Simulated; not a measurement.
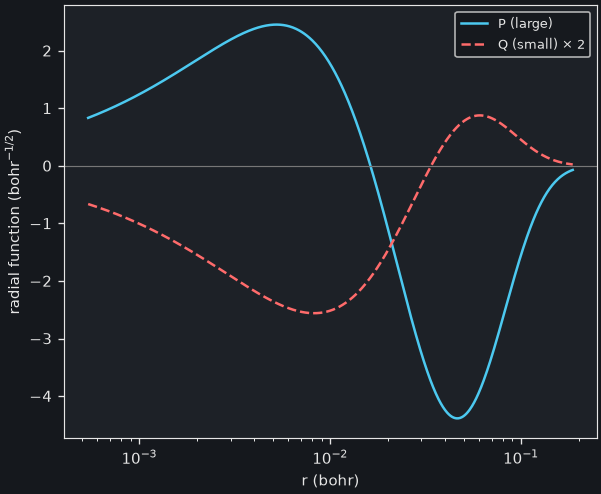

System: Np⁹⁰⁺ (Z = 93, 3 electrons), configuration [He] 2s1. All numbers are computed, not measured: Dirac Kohn-Sham, PBE, spin-unpolarised, spherical densities, point nucleus (the in-house radial solver).

The plot shows the large and small radial components of the 2s1/2 spinor.

Describe it and give its main numbers.

The spinor has κ = −1: the large component has l = 0 and 1 radial node (r = 0.0162 bohr), the small one has l = 1. The small component carries 3.3 % of the norm; ⟨r⟩ = 0.0534 bohr and the eigenvalue is −33.63 keV.

The run behind this took 0.02 s of wall time on one thread (processor not recorded).
